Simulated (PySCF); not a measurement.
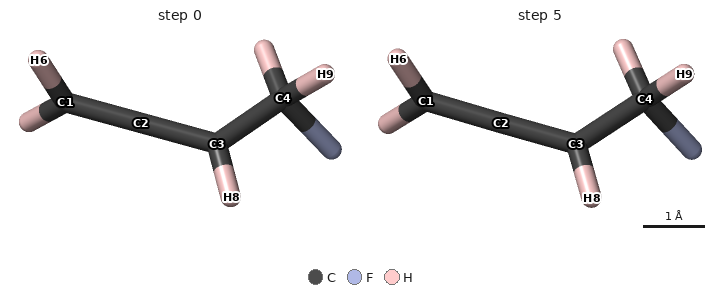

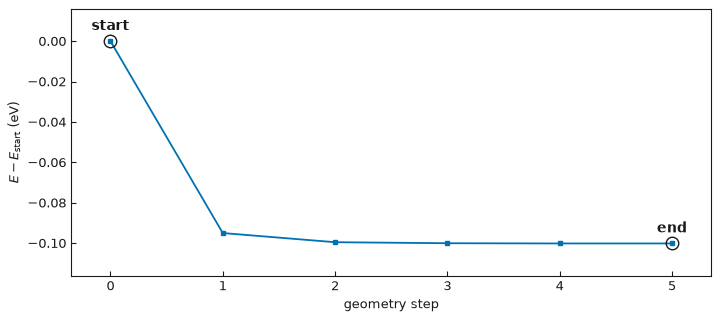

First and last geometry of a relaxation of C$_{4}$H$_{5}$F, with the history of the run. A stick model, seen at a tilt.

The start comes from GFN2-xTB. Its atoms were then displaced at random by about 0.01 Å.

All numbers below come from PBE0-D3(BJ)/def2-SVP geometry optimisation, gas phase (PySCF). 

> What do the curves and the structures tell?

It converged. The atom that moves furthest after the best rigid fit is a C atom (0.048 Å). Largest moves by element: C 0.048 Å, H 0.033 Å, F 0.024 Å. Among the contacts that change: C–C 1.460 → 1.496 Å, C–H 1.063 → 1.095 Å, C–F 1.398 → 1.374 Å, C–H 1.090 → 1.102 Å. Bond angles that change, for instance: F–C–H 103.1° → 107.7°, C–C–H 115.1° → 110.7°, F–C–H 106.0° → 109.2°. After 5 geometry steps the energy has fallen by 0.100 eV. The run took 14 s on 1 thread of Arm Neoverse V1 (shared host).
